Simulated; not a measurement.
## Molecular dynamics, with input and output: ZnHBrCl2 (part 1 of 5)

System: ZnHBrCl2.
Method: RKS PBE0-D4/def2-SVP.

It belongs to a series of runs on one base structure; here: dynamics from the highest image of the converged band.

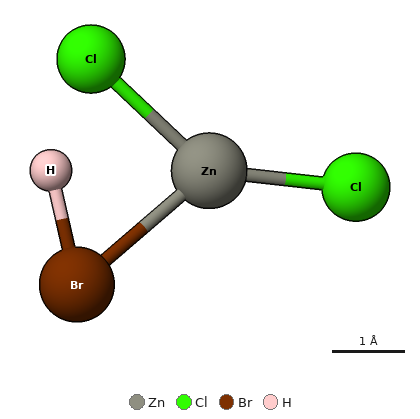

*The input geometry (ball-and-stick view, seen at a tilt). Sticks mark near contacts.*

Results in brief

```csv
quantity,value
outcome,finished
mean temperature over the second half,254 K
trajectory,"200 steps, 100 fs"
ensemble,nve
temperature in the input,100.0 K
time step,0.5 fs
potential energy (last step),−143484.7100 eV
mean-field energy (last step),−143484.5785 eV
largest force (length of the vector) (last step),0.210 eV/Å
hardware,"2 threads of AMD EPYC (Zen 5), 32 GiB of memory available, shared host"
wall time,4.3 min (CPU time 8.2 min)
peak memory,0.29 GiB
```

So short a trajectory is not equilibrated.

Input file
```yaml
crystal:
  periodic: [false, false, false]
  atoms:
    - { symbol: Zn, position_ang: [-0.414551, 2.0e-06, 0.026507] }
    - { symbol: Cl, position_ang: [0.204688, -1.0e-06, 2.223607] }
    - { symbol: Cl, position_ang: [0.354056, -1.0e-06, -1.941305] }
    - { symbol: Br, position_ang: [-2.72666, 1.0e-06, 1.004898] }
    - { symbol: H, position_ang: [-1.463236, -2.0e-06, 2.043092] }
basis:
  gaussian: { orbitals: def2-SVP }
hamiltonian:
  xc: pbe0
  dispersion: d4
md:
  timestep: 0.5
  n_steps: 200
  ensemble: nve
  temperature: 100.0
  initial_velocities: maxwell_boltzmann
  seed: 4737
```

Launched with:
```bash
dft run input.yaml --threads 2 --pin off --max-ram 3072MiB --backend cpu --events-out ev --progress --plain --runs-dir out
```

Output
```
Engine: dft, x86_64-unknown-linux-gnu
Functional definition: PBE0
  parameter a = 0.25
  parameter kappa = 0.804
  parameter beta = 0.06672455060314922
  exchange = (1 - a)*pbe_x(kappa = kappa, mu = beta*pi^2/3) + a*exact_x
  correlation = pbe_c(beta = beta)
1038 factors; integrals over basis functions are off by at most 2.7e-4 eV
mean field evaluation 1: about -143482.7000 eV, gradient 3.0e1 eV
mean field evaluation 2: about -143481.4228 eV, gradient 4.2e1 eV
mean field evaluation 4: about -143484.4182 eV, gradient 6.7e-1 eV
mean field evaluation 8: about -143484.4918 eV, gradient 5.9e-2 eV
mean field evaluation 16: about -143484.4918 eV, gradient 7.1e-5 eV
mean field -143484.49176442 eV, -5272.9578150607 hartree, gradient 7.1e-5 eV, S^2 0.000000; 0 other end points of the search recorded, 0 dependent functions left out
the calculation of the forces begins
reference -143484.49179517 eV, -5272.9578161907 hartree; 50, 50 occupied and 54, 54 virtual orbitals, 1038 factors
md step     0: t =     0.00 fs  T =   100.0 K  F+E_penalty+E_count = -143484.62784691 eV  E_kin = 0.038778 eV  conserved = -143484.58906891 eV  (28 SCF iters)
these checks for a lower state are left out or cut short: starts, cluster_reference, orbital_swaps, neighbouring_geometries, increment
1038 factors; integrals over basis functions are off by at most 2.7e-4 eV
mean field -143484.49162015 eV, -5272.9578097589 hartree, gradient 1.5e-5 eV, S^2 0.000000; 0 other end points of the search recorded, 0 dependent functions left out
the calculation of the forces begins
reference -143484.49165089 eV, -5272.9578108887 hartree; 50, 50 occupied and 54, 54 virtual orbitals, 1038 factors
md step     1: t =     0.50 fs  T =    99.7 K  F+E_penalty+E_count = -143484.62771113 eV  E_kin = 0.038642 eV  conserved = -143484.58906866 eV  (24 SCF iters)
[... from here on the SCF iterations and repeated set-up lines of each step are left out, up to the last step ...]
md step     2: t =     1.00 fs  T =    98.7 K  F+E_penalty+E_count = -143484.62736117 eV  E_kin = 0.038293 eV  conserved = -143484.58906793 eV  (24 SCF iters)
md step     3: t =     1.50 fs  T =    97.3 K  F+E_penalty+E_count = -143484.62680886 eV  E_kin = 0.037742 eV  conserved = -143484.58906675 eV  (24 SCF iters)
md step     4: t =     2.00 fs  T =    95.4 K  F+E_penalty+E_count = -143484.62607317 eV  E_kin = 0.037008 eV  conserved = -143484.58906508 eV  (24 SCF iters)
md step     5: t =     2.50 fs  T =    93.1 K  F+E_penalty+E_count = -143484.62517986 eV  E_kin = 0.036117 eV  conserved = -143484.58906314 eV  (24 SCF iters)
md step     6: t =     3.00 fs  T =    90.5 K  F+E_penalty+E_count = -143484.62415998 eV  E_kin = 0.035099 eV  conserved = -143484.58906092 eV  (24 SCF iters)
md step     7: t =     3.50 fs  T =    87.7 K  F+E_penalty+E_count = -143484.62304883 eV  E_kin = 0.033990 eV  conserved = -143484.58905854 eV  (24 SCF iters)
md step     8: t =     4.00 fs  T =    84.7 K  F+E_penalty+E_count = -143484.62188441 eV  E_kin = 0.032828 eV  conserved = -143484.58905617 eV  (24 SCF iters)
md step     9: t =     4.50 fs  T =    81.6 K  F+E_penalty+E_count = -143484.62070534 eV  E_kin = 0.031652 eV  conserved = -143484.58905379 eV  (24 SCF iters)
md step    10: t =     5.00 fs  T =    78.6 K  F+E_penalty+E_count = -143484.61954950 eV  E_kin = 0.030498 eV  conserved = -143484.58905159 eV  (23 SCF iters)
md step    11: t =     5.50 fs  T =    75.8 K  F+E_penalty+E_count = -143484.61845183 eV  E_kin = 0.029402 eV  conserved = -143484.58904967 eV  (23 SCF iters)
md step    12: t =     6.00 fs  T =    73.2 K  F+E_penalty+E_count = -143484.61744228 eV  E_kin = 0.028395 eV  conserved = -143484.58904775 eV  (23 SCF iters)
md step    13: t =     6.50 fs  T =    70.9 K  F+E_penalty+E_count = -143484.61654597 eV  E_kin = 0.027499 eV  conserved = -143484.58904667 eV  (23 SCF iters)
md step    14: t =     7.00 fs  T =    68.9 K  F+E_penalty+E_count = -143484.61577965 eV  E_kin = 0.026734 eV  conserved = -143484.58904608 eV  (23 SCF iters)
md step    15: t =     7.50 fs  T =    67.3 K  F+E_penalty+E_count = -143484.61515260 eV  E_kin = 0.026107 eV  conserved = -143484.58904600 eV  (23 SCF iters)
md step    16: t =     8.00 fs  T =    66.1 K  F+E_penalty+E_count = -143484.61466608 eV  E_kin = 0.025620 eV  conserved = -143484.58904640 eV  (23 SCF iters)
md step    17: t =     8.50 fs  T =    65.2 K  F+E_penalty+E_count = -143484.61431367 eV  E_kin = 0.025266 eV  conserved = -143484.58904723 eV  (23 SCF iters)
md step    18: t =     9.00 fs  T =    64.6 K  F+E_penalty+E_count = -143484.61408227 eV  E_kin = 0.025034 eV  conserved = -143484.58904851 eV  (23 SCF iters)
md step    19: t =     9.50 fs  T =    64.2 K  F+E_penalty+E_count = -143484.61395290 eV  E_kin = 0.024903 eV  conserved = -143484.58904984 eV  (24 SCF iters)
md step    20: t =    10.00 fs  T =    64.1 K  F+E_penalty+E_count = -143484.61390340 eV  E_kin = 0.024852 eV  conserved = -143484.58905138 eV  (24 SCF iters)
md step    21: t =    10.50 fs  T =    64.1 K  F+E_penalty+E_count = -143484.61390934 eV  E_kin = 0.024856 eV  conserved = -143484.58905291 eV  (24 SCF iters)
md step    22: t =    11.00 fs  T =    64.2 K  F+E_penalty+E_count = -143484.61394648 eV  E_kin = 0.024892 eV  conserved = -143484.58905431 eV  (24 SCF iters)
md step    23: t =    11.50 fs  T =    64.3 K  F+E_penalty+E_count = -143484.61399245 eV  E_kin = 0.024937 eV  conserved = -143484.58905532 eV  (27 SCF iters)
md step    24: t =    12.00 fs  T =    64.4 K  F+E_penalty+E_count = -143484.61402907 eV  E_kin = 0.024973 eV  conserved = -143484.58905616 eV  (24 SCF iters)
md step    25: t =    12.50 fs  T =    64.4 K  F+E_penalty+E_count = -143484.61404285 eV  E_kin = 0.024986 eV  conserved = -143484.58905662 eV  (24 SCF iters)
md step    26: t =    13.00 fs  T =    64.4 K  F+E_penalty+E_count = -143484.61402693 eV  E_kin = 0.024970 eV  conserved = -143484.58905698 eV  (24 SCF iters)
md step    27: t =    13.50 fs  T =    64.3 K  F+E_penalty+E_count = -143484.61398018 eV  E_kin = 0.024924 eV  conserved = -143484.58905658 eV  (24 SCF iters)
md step    28: t =    14.00 fs  T =    64.1 K  F+E_penalty+E_count = -143484.61390931 eV  E_kin = 0.024854 eV  conserved = -143484.58905578 eV  (24 SCF iters)
md step    29: t =    14.50 fs  T =    63.9 K  F+E_penalty+E_count = -143484.61382713 eV  E_kin = 0.024772 eV  conserved = -143484.58905463 eV  (24 SCF iters)
md step    30: t =    15.00 fs  T =    63.7 K  F+E_penalty+E_count = -143484.61375211 eV  E_kin = 0.024699 eV  conserved = -143484.58905318 eV  (24 SCF iters)
md step    31: t =    15.50 fs  T =    63.6 K  F+E_penalty+E_count = -143484.61370728 eV  E_kin = 0.024656 eV  conserved = -143484.58905155 eV  (24 SCF iters)
md step    32: t =    16.00 fs  T =    63.6 K  F+E_penalty+E_count = -143484.61371867 eV  E_kin = 0.024669 eV  conserved = -143484.58904983 eV  (24 SCF iters)
md step    33: t =    16.50 fs  T =    63.9 K  F+E_penalty+E_count = -143484.61381357 eV  E_kin = 0.024766 eV  conserved = -143484.58904805 eV  (23 SCF iters)
md step    34: t =    17.00 fs  T =    64.4 K  F+E_penalty+E_count = -143484.61401903 eV  E_kin = 0.024973 eV  conserved = -143484.58904651 eV  (24 SCF iters)
md step    35: t =    17.50 fs  T =    65.3 K  F+E_penalty+E_count = -143484.61435937 eV  E_kin = 0.025314 eV  conserved = -143484.58904524 eV  (23 SCF iters)
md step    36: t =    18.00 fs  T =    66.6 K  F+E_penalty+E_count = -143484.61485469 eV  E_kin = 0.025810 eV  conserved = -143484.58904436 eV  (23 SCF iters)
md step    37: t =    18.50 fs  T =    68.3 K  F+E_penalty+E_count = -143484.61551890 eV  E_kin = 0.026475 eV  conserved = -143484.58904397 eV  (23 SCF iters)
md step    38: t =    19.00 fs  T =    70.4 K  F+E_penalty+E_count = -143484.61635782 eV  E_kin = 0.027314 eV  conserved = -143484.58904380 eV  (24 SCF iters)
md step    39: t =    19.50 fs  T =    73.0 K  F+E_penalty+E_count = -143484.61736927 eV  E_kin = 0.028325 eV  conserved = -143484.58904461 eV  (24 SCF iters)
md step    40: t =    20.00 fs  T =    76.1 K  F+E_penalty+E_count = -143484.61854004 eV  E_kin = 0.029494 eV  conserved = -143484.58904609 eV  (24 SCF iters)
md step    41: t =    20.50 fs  T =    79.4 K  F+E_penalty+E_count = -143484.61984695 eV  E_kin = 0.030799 eV  conserved = -143484.58904825 eV  (24 SCF iters)
md step    42: t =    21.00 fs  T =    83.1 K  F+E_penalty+E_count = -143484.62125648 eV  E_kin = 0.032206 eV  conserved = -143484.58905080 eV  (24 SCF iters)
md step    43: t =    21.50 fs  T =    86.8 K  F+E_penalty+E_count = -143484.62272664 eV  E_kin = 0.033673 eV  conserved = -143484.58905402 eV  (24 SCF iters)
md step    44: t =    22.00 fs  T =    90.6 K  F+E_penalty+E_count = -143484.62420762 eV  E_kin = 0.035150 eV  conserved = -143484.58905755 eV  (24 SCF iters)
md step    45: t =    22.50 fs  T =    94.3 K  F+E_penalty+E_count = -143484.62564546 eV  E_kin = 0.036584 eV  conserved = -143484.58906117 eV  (24 SCF iters)
md step    46: t =    23.00 fs  T =    97.8 K  F+E_penalty+E_count = -143484.62698534 eV  E_kin = 0.037921 eV  conserved = -143484.58906437 eV  (27 SCF iters)
md step    47: t =    23.50 fs  T =   100.9 K  F+E_penalty+E_count = -143484.62817705 eV  E_kin = 0.039110 eV  conserved = -143484.58906724 eV  (25 SCF iters)
md step    48: t =    24.00 fs  T =   103.4 K  F+E_penalty+E_count = -143484.62917874 eV  E_kin = 0.040110 eV  conserved = -143484.58906918 eV  (25 SCF iters)
md step    49: t =    24.50 fs  T =   105.5 K  F+E_penalty+E_count = -143484.62996318 eV  E_kin = 0.040893 eV  conserved = -143484.58906996 eV  (25 SCF iters)
md step    50: t =    25.00 fs  T =   106.9 K  F+E_penalty+E_count = -143484.63052188 eV  E_kin = 0.041453 eV  conserved = -143484.58906934 eV  (25 SCF iters)
md step    51: t =    25.50 fs  T =   107.8 K  F+E_penalty+E_count = -143484.63086843 eV  E_kin = 0.041801 eV  conserved = -143484.58906720 eV  (24 SCF iters)
md step    52: t =    26.00 fs  T =   108.2 K  F+E_penalty+E_count = -143484.63103951 eV  E_kin = 0.041976 eV  conserved = -143484.58906370 eV  (24 SCF iters)
md step    53: t =    26.50 fs  T =   108.4 K  F+E_penalty+E_count = -143484.63109279 eV  E_kin = 0.042034 eV  conserved = -143484.58905917 eV  (24 SCF iters)
md step    54: t =    27.00 fs  T =   108.4 K  F+E_penalty+E_count = -143484.63110151 eV  E_kin = 0.042047 eV  conserved = -143484.58905411 eV  (24 SCF iters)
md step    55: t =    27.50 fs  T =   108.6 K  F+E_penalty+E_count = -143484.63114614 eV  E_kin = 0.042097 eV  conserved = -143484.58904924 eV  (24 SCF iters)
md step    56: t =    28.00 fs  T =   109.0 K  F+E_penalty+E_count = -143484.63130351 eV  E_kin = 0.042258 eV  conserved = -143484.58904529 eV  (24 SCF iters)
md step    57: t =    28.50 fs  T =   109.8 K  F+E_penalty+E_count = -143484.63163531 eV  E_kin = 0.042592 eV  conserved = -143484.58904294 eV  (24 SCF iters)
md step    58: t =    29.00 fs  T =   111.2 K  F+E_penalty+E_count = -143484.63217792 eV  E_kin = 0.043135 eV  conserved = -143484.58904265 eV  (24 SCF iters)
md step    59: t =    29.50 fs  T =   113.2 K  F+E_penalty+E_count = -143484.63293532 eV  E_kin = 0.043891 eV  conserved = -143484.58904446 eV  (23 SCF iters)
md step    60: t =    30.00 fs  T =   115.6 K  F+E_penalty+E_count = -143484.63387744 eV  E_kin = 0.044829 eV  conserved = -143484.58904834 eV  (23 SCF iters)
md step    61: t =    30.50 fs  T =   118.3 K  F+E_penalty+E_count = -143484.63494284 eV  E_kin = 0.045889 eV  conserved = -143484.58905362 eV  (23 SCF iters)
md step    62: t =    31.00 fs  T =   121.2 K  F+E_penalty+E_count = -143484.63604781 eV  E_kin = 0.046988 eV  conserved = -143484.58905968 eV  (23 SCF iters)
md step    63: t =    31.50 fs  T =   123.9 K  F+E_penalty+E_count = -143484.63709785 eV  E_kin = 0.048032 eV  conserved = -143484.58906556 eV  (24 SCF iters)
md step    64: t =    32.00 fs  T =   126.2 K  F+E_penalty+E_count = -143484.63800156 eV  E_kin = 0.048931 eV  conserved = -143484.58907044 eV  (24 SCF iters)
md step    65: t =    32.50 fs  T =   127.9 K  F+E_penalty+E_count = -143484.63868345 eV  E_kin = 0.049610 eV  conserved = -143484.58907367 eV  (24 SCF iters)
md step    66: t =    33.00 fs  T =   129.0 K  F+E_penalty+E_count = -143484.63909409 eV  E_kin = 0.050019 eV  conserved = -143484.58907484 eV  (24 SCF iters)
md step    67: t =    33.50 fs  T =   129.3 K  F+E_penalty+E_count = -143484.63921640 eV  E_kin = 0.050143 eV  conserved = -143484.58907384 eV  (24 SCF iters)
md step    68: t =    34.00 fs  T =   128.9 K  F+E_penalty+E_count = -143484.63906745 eV  E_kin = 0.049997 eV  conserved = -143484.58907091 eV  (24 SCF iters)
md step    69: t =    34.50 fs  T =   128.0 K  F+E_penalty+E_count = -143484.63869573 eV  E_kin = 0.049629 eV  conserved = -143484.58906631 eV  (26 SCF iters)
md step    70: t =    35.00 fs  T =   126.7 K  F+E_penalty+E_count = -143484.63817570 eV  E_kin = 0.049115 eV  conserved = -143484.58906090 eV  (23 SCF iters)
md step    71: t =    35.50 fs  T =   125.2 K  F+E_penalty+E_count = -143484.63759788 eV  E_kin = 0.048543 eV  conserved = -143484.58905466 eV  (23 SCF iters)
md step    72: t =    36.00 fs  T =   123.8 K  F+E_penalty+E_count = -143484.63706093 eV  E_kin = 0.048012 eV  conserved = -143484.58904862 eV  (23 SCF iters)
md step    73: t =    36.50 fs  T =   122.8 K  F+E_penalty+E_count = -143484.63666000 eV  E_kin = 0.047617 eV  conserved = -143484.58904348 eV  (23 SCF iters)
md step    74: t =    37.00 fs  T =   122.3 K  F+E_penalty+E_count = -143484.63647709 eV  E_kin = 0.047437 eV  conserved = -143484.58903968 eV  (24 SCF iters)
md step    75: t =    37.50 fs  T =   122.6 K  F+E_penalty+E_count = -143484.63657285 eV  E_kin = 0.047535 eV  conserved = -143484.58903764 eV  (24 SCF iters)
md step    76: t =    38.00 fs  T =   123.6 K  F+E_penalty+E_count = -143484.63697978 eV  E_kin = 0.047942 eV  conserved = -143484.58903762 eV  (23 SCF iters)
md step    77: t =    38.50 fs  T =   125.5 K  F+E_penalty+E_count = -143484.63769799 eV  E_kin = 0.048658 eV  conserved = -143484.58903975 eV  (24 SCF iters)
md step    78: t =    39.00 fs  T =   128.0 K  F+E_penalty+E_count = -143484.63869362 eV  E_kin = 0.049650 eV  conserved = -143484.58904394 eV  (24 SCF iters)
md step    79: t =    39.50 fs  T =   131.1 K  F+E_penalty+E_count = -143484.63990050 eV  E_kin = 0.050851 eV  conserved = -143484.58904981 eV  (24 SCF iters)
md step    80: t =    40.00 fs  T =   134.5 K  F+E_penalty+E_count = -143484.64122554 eV  E_kin = 0.052169 eV  conserved = -143484.58905696 eV  (25 SCF iters)
md step    81: t =    40.50 fs  T =   137.9 K  F+E_penalty+E_count = -143484.64255717 eV  E_kin = 0.053493 eV  conserved = -143484.58906460 eV  (24 SCF iters)
md step    82: t =    41.00 fs  T =   141.1 K  F+E_penalty+E_count = -143484.64377770 eV  E_kin = 0.054706 eV  conserved = -143484.58907175 eV  (24 SCF iters)
md step    83: t =    41.50 fs  T =   143.6 K  F+E_penalty+E_count = -143484.64477834 eV  E_kin = 0.055701 eV  conserved = -143484.58907742 eV  (24 SCF iters)
md step    84: t =    42.00 fs  T =   145.4 K  F+E_penalty+E_count = -143484.64547525 eV  E_kin = 0.056395 eV  conserved = -143484.58908058 eV  (24 SCF iters)
md step    85: t =    42.50 fs  T =   146.3 K  F+E_penalty+E_count = -143484.64582490 eV  E_kin = 0.056744 eV  conserved = -143484.58908047 eV  (24 SCF iters)
md step    86: t =    43.00 fs  T =   146.4 K  F+E_penalty+E_count = -143484.64583576 eV  E_kin = 0.056759 eV  conserved = -143484.58907676 eV  (24 SCF iters)
md step    87: t =    43.50 fs  T =   145.7 K  F+E_penalty+E_count = -143484.64557308 eV  E_kin = 0.056503 eV  conserved = -143484.58906969 eV  (24 SCF iters)
md step    88: t =    44.00 fs  T =   144.7 K  F+E_penalty+E_count = -143484.64515445 eV  E_kin = 0.056094 eV  conserved = -143484.58906012 eV  (25 SCF iters)
md step    89: t =    44.50 fs  T =   143.6 K  F+E_penalty+E_count = -143484.64473517 eV  E_kin = 0.055686 eV  conserved = -143484.58904960 eV  (23 SCF iters)
md step    90: t =    45.00 fs  T =   143.0 K  F+E_penalty+E_count = -143484.64448406 eV  E_kin = 0.055444 eV  conserved = -143484.58904000 eV  (24 SCF iters)
md step    91: t =    45.50 fs  T =   143.2 K  F+E_penalty+E_count = -143484.64455401 eV  E_kin = 0.055521 eV  conserved = -143484.58903320 eV  (27 SCF iters)
md step    92: t =    46.00 fs  T =   144.5 K  F+E_penalty+E_count = -143484.64505285 eV  E_kin = 0.056022 eV  conserved = -143484.58903064 eV  (21 SCF iters)
md step    93: t =    46.50 fs  T =   147.0 K  F+E_penalty+E_count = -143484.64602134 eV  E_kin = 0.056988 eV  conserved = -143484.58903293 eV  (21 SCF iters)
md step    94: t =    47.00 fs  T =   150.6 K  F+E_penalty+E_count = -143484.64742363 eV  E_kin = 0.058384 eV  conserved = -143484.58903966 eV  (21 SCF iters)
md step    95: t =    47.50 fs  T =   155.0 K  F+E_penalty+E_count = -143484.64915313 eV  E_kin = 0.060104 eV  conserved = -143484.58904962 eV  (21 SCF iters)
md step    96: t =    48.00 fs  T =   159.9 K  F+E_penalty+E_count = -143484.65105214 eV  E_kin = 0.061991 eV  conserved = -143484.58906096 eV  (24 SCF iters)
md step    97: t =    48.50 fs  T =   164.7 K  F+E_penalty+E_count = -143484.65294081 eV  E_kin = 0.063869 eV  conserved = -143484.58907161 eV  (24 SCF iters)
md step    98: t =    49.00 fs  T =   169.1 K  F+E_penalty+E_count = -143484.65464889 eV  E_kin = 0.065569 eV  conserved = -143484.58907981 eV  (23 SCF iters)
md step    99: t =    49.50 fs  T =   172.7 K  F+E_penalty+E_count = -143484.65604368 eV  E_kin = 0.066959 eV  conserved = -143484.58908441 eV  (24 SCF iters)
md step   100: t =    50.00 fs  T =   175.3 K  F+E_penalty+E_count = -143484.65704903 eV  E_kin = 0.067964 eV  conserved = -143484.58908490 eV  (24 SCF iters)
md step   101: t =    50.50 fs  T =   176.8 K  F+E_penalty+E_count = -143484.65765331 eV  E_kin = 0.068572 eV  conserved = -143484.58908155 eV  (24 SCF iters)
md step   102: t =    51.00 fs  T =   177.5 K  F+E_penalty+E_count = -143484.65790658 eV  E_kin = 0.068831 eV  conserved = -143484.58907508 eV  (24 SCF iters)
md step   103: t =    51.50 fs  T =   177.5 K  F+E_penalty+E_count = -143484.65790889 eV  E_kin = 0.068842 eV  conserved = -143484.58906660 eV  (24 SCF iters)
md step   104: t =    52.00 fs  T =   177.3 K  F+E_penalty+E_count = -143484.65779306 eV  E_kin = 0.068736 eV  conserved = -143484.58905735 eV  (24 SCF iters)
md step   105: t =    52.50 fs  T =   177.0 K  F+E_penalty+E_count = -143484.65770496 eV  E_kin = 0.068656 eV  conserved = -143484.58904874 eV  (24 SCF iters)
md step   106: t =    53.00 fs  T =   177.3 K  F+E_penalty+E_count = -143484.65778317 eV  E_kin = 0.068742 eV  conserved = -143484.58904151 eV  (24 SCF iters)
md step   107: t =    53.50 fs  T =   178.2 K  F+E_penalty+E_count = -143484.65814265 eV  E_kin = 0.069106 eV  conserved = -143484.58903670 eV  (21 SCF iters)
md step   108: t =    54.00 fs  T =   180.1 K  F+E_penalty+E_count = -143484.65886028 eV  E_kin = 0.069825 eV  conserved = -143484.58903488 eV  (21 SCF iters)
md step   109: t =    54.50 fs  T =   182.9 K  F+E_penalty+E_count = -143484.65996578 eV  E_kin = 0.070930 eV  conserved = -143484.58903627 eV  (24 SCF iters)
md step   110: t =    55.00 fs  T =   186.7 K  F+E_penalty+E_count = -143484.66143754 eV  E_kin = 0.072397 eV  conserved = -143484.58904078 eV  (23 SCF iters)
md step   111: t =    55.50 fs  T =   191.2 K  F+E_penalty+E_count = -143484.66320383 eV  E_kin = 0.074156 eV  conserved = -143484.58904805 eV  (24 SCF iters)
md step   112: t =    56.00 fs  T =   196.2 K  F+E_penalty+E_count = -143484.66514995 eV  E_kin = 0.076092 eV  conserved = -143484.58905754 eV  (24 SCF iters)
```
